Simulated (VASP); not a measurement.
# Geometry relaxation of LiH

System: LiH (Fm-3m, 2 atoms in the cell).
Method: DFT, plane waves, PAW, settings varied from a PBEsol run (VASP 6.6.1).

The structure was built on a prototype by a generator. The geometry comes from this level: PBE.

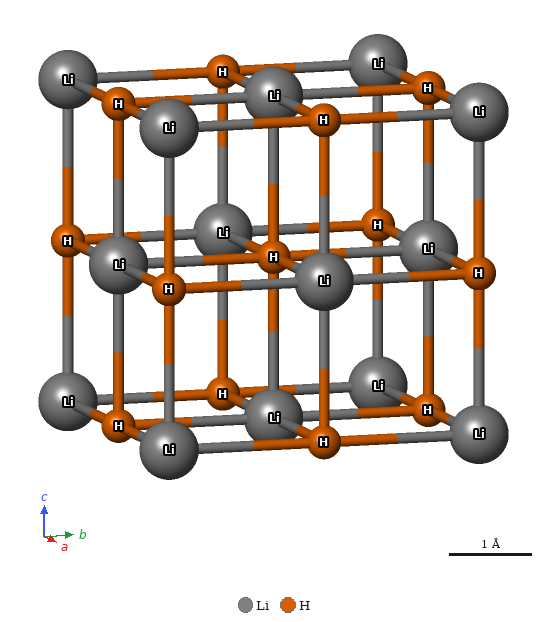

Fig. 1: The structure as given in the input (ball-and-stick view of the cell 4 times as large as that of the calculation, set on its symmetry axes, seen slightly off an axis).

INCAR
```
ENCUT = 600.000000
SIGMA = 0.020000
EDIFF = 1.00e-07
EDIFFG = -5.00e-03
GGA = PS
PREC = Accurate
IBRION = 2
ISMEAR = -1
NBANDS = 9
NELM = 120
NSW = 40
LASPH = .TRUE.
LCHARG = .FALSE.
LWAVE = .FALSE.
LREAL = .FALSE.
ISIF = 2
```

KPOINTS
```
KPOINTS created by Atomic Simulation Environment
0
Gamma
10 10 10
0 0 0
```

POSCAR
```
Li H
 1.0000000000000000
    -0.0000000000000000    2.0029948450773136    2.0029948450773136
     2.0029948450773136    0.0000000000000000    2.0029948450773136
     2.0029948450773136    2.0029948450773136    0.0000000000000000
 Li  H
   1   1
Cartesian
 -0.0000000000000000  0.0000000000000000  0.0000000000000000
  2.0029948450773136  2.0029948450773136  2.0029948450773136
```

Hardware: 1 CPU thread, shared host.

Command:
```bash
mpirun -np 1 vasp_std
```

OSZICAR
```
N       E                     dE             d eps       ncg     rms          rms(c)
DAV:   1    -0.924502220528E+00   -0.92450E+00   -0.14936E+03   846   0.432E+02
DAV:   2    -0.622819877332E+01   -0.53037E+01   -0.52709E+01  1153   0.590E+01
DAV:   3    -0.634392473804E+01   -0.11573E+00   -0.11563E+00  1073   0.726E+00
DAV:   4    -0.634482093699E+01   -0.89620E-03   -0.89605E-03  1120   0.531E-01
DAV:   5    -0.634482925671E+01   -0.83197E-05   -0.83195E-05  1030   0.392E-02    0.269E+00
DAV:   6    -0.617585463264E+01    0.16897E+00   -0.14242E-01   950   0.115E+00    0.134E+00
DAV:   7    -0.611970488300E+01    0.56150E-01   -0.17263E-01   983   0.144E+00    0.201E-01
DAV:   8    -0.612085084263E+01   -0.11460E-02   -0.36727E-03   973   0.431E-01    0.334E-02
DAV:   9    -0.612081357607E+01    0.37267E-04   -0.10375E-04  1067   0.427E-02    0.722E-03
DAV:  10    -0.612081239637E+01    0.11797E-05   -0.44219E-06   978   0.162E-02    0.256E-03
DAV:  11    -0.612081220735E+01    0.18902E-06   -0.14072E-07  1118   0.248E-03    0.645E-04
DAV:  12    -0.612081192647E+01    0.28089E-06   -0.32953E-09   594   0.543E-04    0.630E-04
DAV:  13    -0.612081204349E+01   -0.11702E-06   -0.82503E-09   551   0.515E-04    0.467E-05
DAV:  14    -0.612081204921E+01   -0.57261E-08   -0.49514E-10   492   0.175E-04
   1 F= -.61208120E+01 E0= -.61208120E+01  d E =-.612081E+01
```

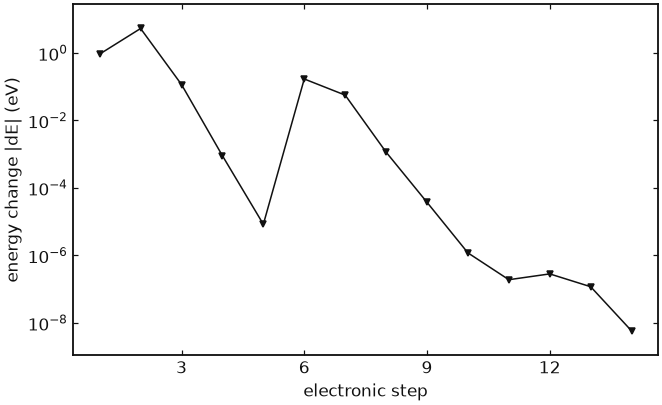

Fig. 2: Convergence of the self-consistent field: energy change |dE| against the electronic step. It takes 14 electronic steps. The density is held fixed in the first few steps, and dE rises again when its update begins.

Parts of OUTCAR
```
k-points           NKPTS =     47   k-points in BZ     NKDIM =     47   number of bands    NBANDS=      9

   NELECT =       4.0000    total number of electrons

   dimension x,y,z NGX =    24 NGY =   24 NGZ =   24
   dimension x,y,z NGXF=    48 NGYF=   48 NGZF=   48

  energy-cutoff  :      600.00
  volume of cell :       16.07
      direct lattice vectors                 reciprocal lattice vectors
     0.000000000  2.002994845  2.002994845    -0.249626204  0.249626204  0.249626204
     2.002994845  0.000000000  2.002994845     0.249626204 -0.249626204  0.249626204
     2.002994845  2.002994845  0.000000000     0.249626204  0.249626204 -0.249626204

 k-points in reciprocal lattice and weights: KPOINTS created by Atomic Simulation Env
   0.00000000  0.00000000  0.00000000       0.001
   0.10000000  0.00000000  0.00000000       0.008
   0.20000000  0.00000000  0.00000000       0.008
   0.30000000  0.00000000  0.00000000       0.008
   0.40000000  0.00000000  0.00000000       0.008
   0.50000000  0.00000000  0.00000000       0.004
   0.10000000  0.10000000  0.00000000       0.006
   0.20000000  0.10000000  0.00000000       0.024
   0.30000000  0.10000000  0.00000000       0.024
   0.40000000  0.10000000  0.00000000       0.024
   0.50000000  0.10000000  0.00000000       0.024
  -0.40000000  0.10000000  0.00000000       0.024
  -0.30000000  0.10000000  0.00000000       0.024
  -0.20000000  0.10000000  0.00000000       0.024
  -0.10000000  0.10000000  0.00000000       0.012
   0.20000000  0.20000000  0.00000000       0.006
   0.30000000  0.20000000  0.00000000       0.024
   0.40000000  0.20000000  0.00000000       0.024
   0.50000000  0.20000000  0.00000000       0.024
  -0.40000000  0.20000000  0.00000000       0.024
  -0.30000000  0.20000000  0.00000000       0.024
  -0.20000000  0.20000000  0.00000000       0.012
   0.30000000  0.30000000  0.00000000       0.006
   0.40000000  0.30000000  0.00000000       0.024
   0.50000000  0.30000000  0.00000000       0.024
  -0.40000000  0.30000000  0.00000000       0.024
  -0.30000000  0.30000000  0.00000000       0.012
   0.40000000  0.40000000  0.00000000       0.006
   0.50000000  0.40000000  0.00000000       0.024
  -0.40000000  0.40000000  0.00000000       0.012
   0.50000000  0.50000000  0.00000000       0.003
   0.30000000  0.20000000  0.10000000       0.024
   0.40000000  0.20000000  0.10000000       0.048
   0.50000000  0.20000000  0.10000000       0.048
  -0.40000000  0.20000000  0.10000000       0.024
   0.40000000  0.30000000  0.10000000       0.024
   0.50000000  0.30000000  0.10000000       0.048
  -0.40000000  0.30000000  0.10000000       0.048
  -0.30000000  0.30000000  0.10000000       0.048
  -0.20000000  0.30000000  0.10000000       0.024
   0.50000000  0.40000000  0.10000000       0.024
  -0.40000000  0.40000000  0.10000000       0.048
  -0.30000000  0.40000000  0.10000000       0.024
  -0.40000000  0.50000000  0.10000000       0.012
  -0.40000000  0.40000000  0.20000000       0.024
  -0.30000000  0.40000000  0.20000000       0.024
  -0.30000000  0.50000000  0.20000000       0.012

 E-fermi :   0.5452

 k-point     1 :       0.0000    0.0000    0.0000
  band No.  band energies     occupation
      1     -43.5321      2.00000
      2      -5.3855      2.00000
      3      16.2843      0.00000
      4      17.9121      0.00000
      5      17.9121      0.00000
      6      17.9121      0.00000
      7      22.5279      0.00000
      8      22.5279      0.00000
      9      22.5279      0.00000

 k-point     2 :       0.1000    0.0000    0.0000
  band No.  band energies     occupation
      1     -43.5273      2.00000
      2      -5.2080      2.00000
      3      14.7208      0.00000
      4      16.9589      0.00000
      5      17.5123      0.00000
      6      17.5123      0.00000
      7      21.9589      0.00000
      8      23.3769      0.00000
      9      23.3769      0.00000

 k-point     3 :       0.2000    0.0000    0.0000
  band No.  band energies     occupation
      1     -43.5148      2.00000
      2      -4.6883      2.00000
      3      11.3871      0.00000
      4      15.7149      0.00000
      5      16.8721      0.00000
      6      16.8721      0.00000
      7      22.8189      0.00000
      8      23.2229      0.00000
      9      23.2229      0.00000

 k-point     4 :       0.3000    0.0000    0.0000
  band No.  band energies     occupation
      1     -43.4993      2.00000
      2      -3.8844      2.00000
      3       8.2064      0.00000
      4      14.6691      0.00000
      5      16.4837      0.00000
      6      16.4837      0.00000
      7      21.1644      0.00000
      8      21.1644      0.00000
      9      24.3849      0.00000

 k-point     5 :       0.4000    0.0000    0.0000
  band No.  band energies     occupation
      1     -43.4869      2.00000
      2      -2.9950      2.00000
      3       5.8240      0.00000
      4      13.9833      0.00000
      5      16.4203      0.00000
      6      16.4203      0.00000
      7      19.6659      0.00000
      8      19.6659      0.00000
      9      26.2328      0.00000

 [... the levels of 41 k-points are left out ...]

 k-point    47 :      -0.3000    0.5000    0.2000
  band No.  band energies     occupation
      1     -43.4663      2.00000
      2      -0.0528      2.00000
      3       4.3799      0.00000
      4       6.2003      0.00000
      5      11.7066      0.00000
      6      17.6446      0.00000
      7      21.4027      0.00000
      8      26.8678      0.00000
      9      28.5065      0.00000

  Total       -0.0849885     -0.0849885     -0.0849885      0.0000000      0.0000000      0.0000000
  in kB       -8.4723025     -8.4723025     -8.4723025      0.0000000      0.0000000      0.0000000
  external PRESSURE =      -8.4723025 kB  Pullay stress =       0.0000000 kB

 POSITION                                       TOTAL-FORCE (eV/Angst)
 -----------------------------------------------------------------------------------
      0.00000      0.00000      0.00000         0.000000      0.000000      0.000000
      2.00299      2.00299      2.00299         0.000000     -0.000000     -0.000000
 -----------------------------------------------------------------------------------
    total drift:                                0.000000     -0.000000     -0.000000

  FREE ENERGIE OF THE ION-ELECTRON SYSTEM (eV)
  ---------------------------------------------------
  free  energy   TOTEN  =        -6.1208120492 eV

  energy  without entropy=       -6.1208120492  energy(sigma->0) =       -6.12081205
```

CONTCAR
```
Li H
   1.00000000000000
     0.0000000000000000    2.0029948450773136    2.0029948450773136
     2.0029948450773136    0.0000000000000000    2.0029948450773136
     2.0029948450773136    2.0029948450773136    0.0000000000000000
  Li              H
     1     1
Direct
     0.0000000000000000    0.0000000000000000    0.0000000000000000
     0.5000000000000000    0.5000000000000000    0.5000000000000000

  0.00000000E+00  0.00000000E+00  0.00000000E+00
  0.00000000E+00  0.00000000E+00  0.00000000E+00
```

Summary

| quantity | value |
| --- | --- |
| outcome | converged |
| space group (tolerance 0.01 Å) | Fm-3m (225) |
| electrons treated | 4 |
| free energy | −6.1208 eV |
| Fermi energy | 0.545 eV |
| pressure | −0.85 GPa |
| final volume | 16.07 Å³ |
| largest force (length of the vector) | under 0.001 eV/Å |
| wall time | 3.1 s |
| peak memory | 0.13 GiB |

Remarks

Settings chosen away from the usual ones: ISIF = 2.

Hardware used: one MPI rank of Intel Xeon 6975P-C. The machine was shared with other jobs.
